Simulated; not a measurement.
# 2H-MoSSe 3 layers, 3R (AB) from above and from the side

2H-MoSSe 3 layers, 3R (AB); a = 3.217 Å in the plane. Cell and atoms were relaxed with PBE with D3(BJ) dispersion.

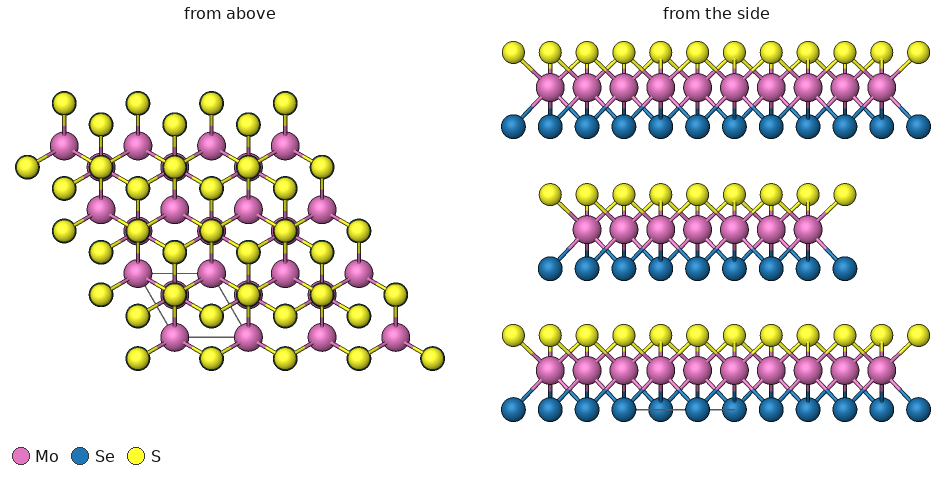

Three layers lie on one another. The gap between them, from the highest nuclei of one to the lowest of the next, measures 2.91 or 2.97 Å, and no bonds cross it. The closest atoms on its two sides are 3.46 Å apart. Around each Mo lie three Se and three S, at the corners of a trigonal prism, 2.41–2.52 Å away. Seen from above, the lower neighbours of Mo hide right under the upper ones, as in any trigonal prism that stands upright.

Measured cost: 7.2 min on 4 threads of Intel Xeon at 2.50GHz (Skylake/Cascade Lake), shared host (cell relaxation, PBE-D3(BJ), MoSeS, 9 atoms, k-mesh 12×12×1, cutoff 420 eV).
